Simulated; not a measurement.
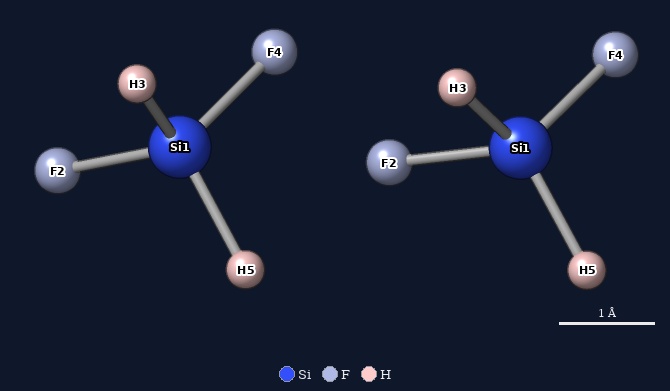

Two geometries of SiH$_{2}$F$_{2}$, drawn at one scale. One is the start of a relaxation, the other its converged end. The picture is a ball-and-stick view, seen at a tilt.

Theory: RKS B3LYP-D4/def2-SVP. Settings: no spin polarisation; force threshold 0.03 eV/Å; at most 50 steps.

### Which geometry has the lower energy?

The left one is the relaxed one. The run was meant to prepare an end point of a later path (reaction) calculation, from a guessed geometry; whether the relaxed structure still is that end point isn't judged here. After 4 geometry steps the energy has fallen by 0.268 eV. The largest force component goes from 1.4 to 0.0078 eV/Å. H3 moves most after the best rigid fit: 0.20 Å. Largest moves by element: H 0.20 Å, F 0.19 Å, Si 0.06 Å. Near-neighbour distances that change, for instance: Si1–H3 1.448 → 1.479 Å, Si1–F2 1.592 → 1.615 Å. Among the angles between lasting bonds that change: F2–Si1–H3 91.1° → 108.6°, H3–Si1–H5 120.1° → 114.5°, H3–Si1–F4 113.8° → 108.6°. Cost: 5.8 s on 1 thread of Arm Neoverse V2 (shared host), peak memory 0.1 GiB.
